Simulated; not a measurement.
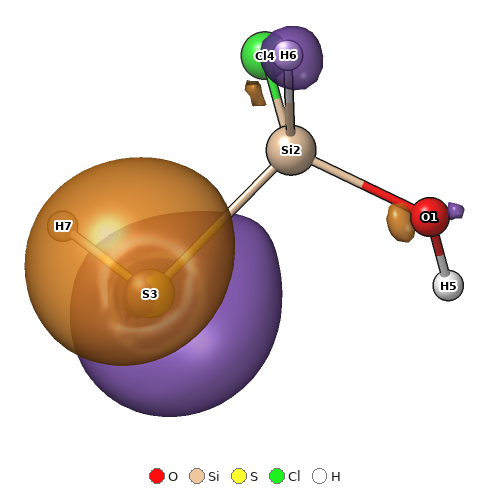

The picture shows: ClH3OSSi (SMILES O[SiH](S)Cl). The HOMO at ±0.15 Å⁻³ᐟ² (orange and purple are the two phases), seen at a tilt.

Geometry: PBE0-D4/def2-TZVP.

Theory: RKS PBE0-D4/def2-TZVPP.

```xyz
7

O     0.0478    1.5983   -0.5110
Si    0.1094    0.2186    0.3503
S     0.8533   -1.3278   -0.9064
Cl   -1.7341   -0.3475    1.0577
H    -0.4267    1.5890   -1.3451
H     0.9569    0.5085    1.5176
H     0.2549   -2.3071   -0.2087
```

What is the character of this orbital?

By Hirshfeld shares it lies mainly on S3 (about 80 %); largely a lone pair of S3. Its energy is −7.91 eV.

Time and hardware: the PBE0-D4/def2-TZVPP single point behind this (7 atoms in its input) took 4.2 s of wall time on 2 threads of Arm Neoverse V1. The host was shared, and the program was a development build.
